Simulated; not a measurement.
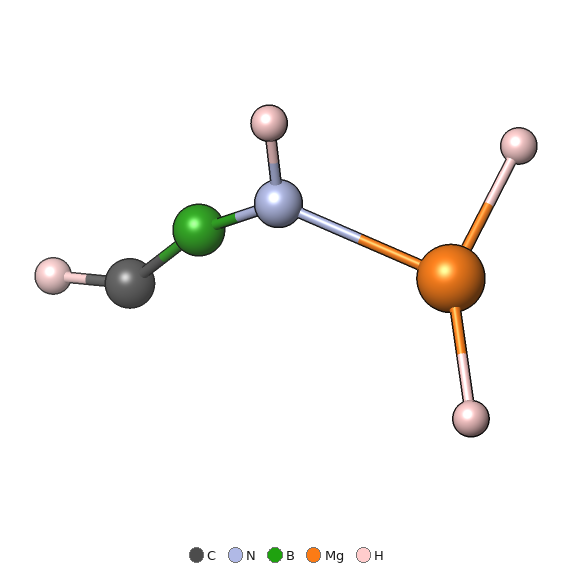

Ball-and-stick drawing of a structure. Every bond is drawn as one stick, whatever its order.

Computed geometry: PBE0-D4/def2-TZVP optimisation. No frequency run is at hand to confirm it as a minimum.

Question: Count the atoms of each element.

Answer: CH4BMgN, 8 atoms: 1 carbon, 4 hydrogen, 1 boron, 1 magnesium and 1 nitrogen.

Question: What is the point group of this geometry?

Answer: C1.

Question: How many atoms are distinct by symmetry?

Answer: 8: 1 C, 1 N, 1 B, 1 Mg, 1 H, 1 H, 1 H, 1 H.

Question: Count the bonded pairs by element.

Answer: 2 Mg–H, 1 C–H, 1 B–N, 1 N–H, 1 C–B, 1 Mg–N. Sticks follow a distance rule.

More results for the same structure follow; atom numbers are the same in all pictures, views and colours differ.

### Geometry

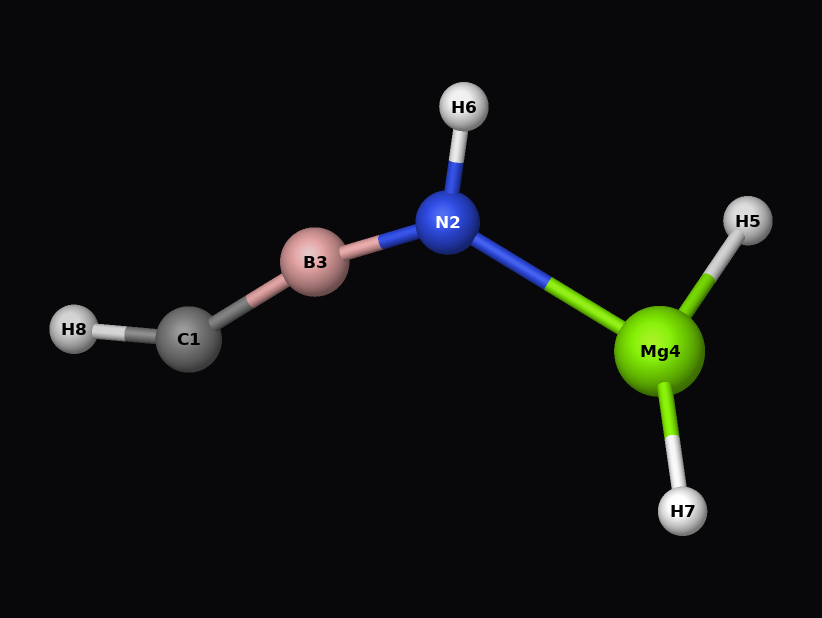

Atoms carry their numbers in the input. No frequency run is at hand to confirm it as a minimum.

Give the bond lengths.

| bond | length (Å) |
| --- | --- |
| C1–B3 | 1.397 |
| C1–H8 | 1.076 |
| N2–B3 | 1.326 |
| N2–Mg4 | 2.104 |
| N2–H6 | 1.016 |
| Mg4–H5 | 1.766 |
| Mg4–H7 | 1.723 |

### Dipole moment

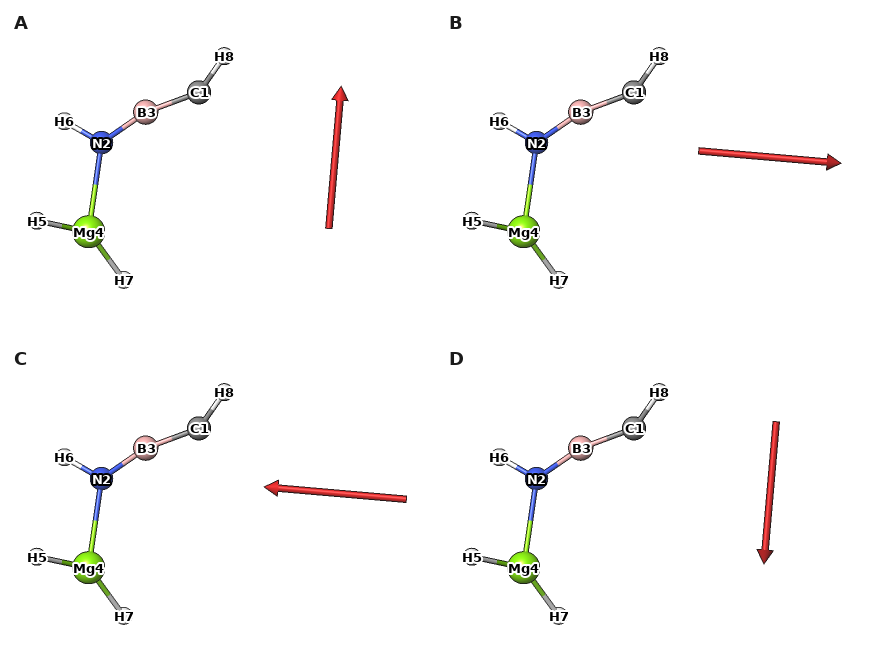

The same molecule four times, each with an arrow. No frequency run is at hand to confirm it as a minimum. Method: RKS PBE0-D4/def2-TZVP.

Question: Which arrow points along the dipole moment, from the negative to the positive end?

Answer: A. The dipole moment is 4.29 D; it points from the side of H7 to the side of H8 (the outermost atoms at the two ends).

### Charges

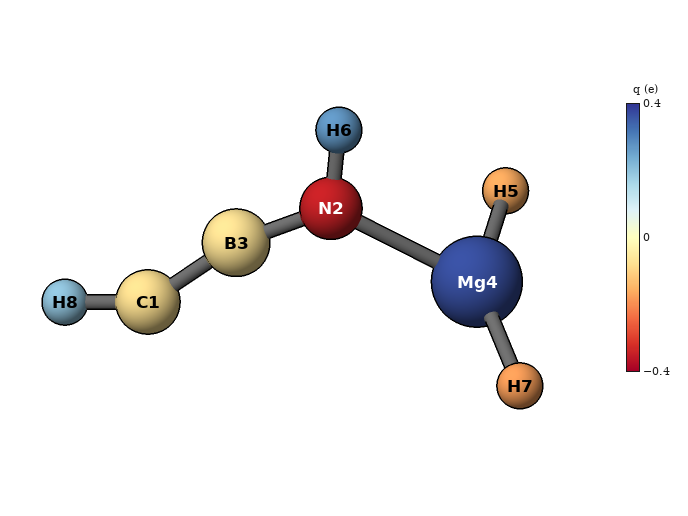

Atoms are coloured by their Mulliken charges. No frequency run is at hand to confirm it as a minimum. Properties computed with RKS PBE0-D4/def2-TZVP.

Question: Which atom carries the highest charge (most positive or least negative)?

Answer: Mg4 (0.36 e).

Question: And the lowest?

Answer: N2 (−0.34 e).

Give the Mulliken charges atom by atom.

```
atom  value (e)
  C1      −0.08
  N2      −0.34
  B3      −0.07
 Mg4       0.36
  H5      −0.16
  H6       0.27
  H7      −0.18
  H8       0.19
```

### Electronic properties

No frequency run is at hand to confirm it as a minimum. Level of theory: RKS PBE0-D4/def2-TZVPP.

Predict the main results.

- HOMO energy (Kohn–Sham orbital): −6.72 eV
- LUMO energy (Kohn–Sham orbital): −5.14 eV
- HOMO–LUMO gap: 1.58 eV
- dispersion correction: −11.3 kJ/mol

Mulliken values depend strongly on the basis set and can even reverse the polarity of a bond.

Wall-clock times with 8 atoms in the input: PBE0-D4/def2-TZVPP, 2.5 s; PBE0-D4/def2-TZVP, 71 s. They ran on 2 threads of Intel Xeon Platinum 8375C. Launch command: `dft run in.yaml --threads 2 --pin off --events-out ev --progress --plain --max-ram 4352MiB`. This isn't a like-for-like benchmark. The hosts were shared, so the times are rough. The program was a development build.
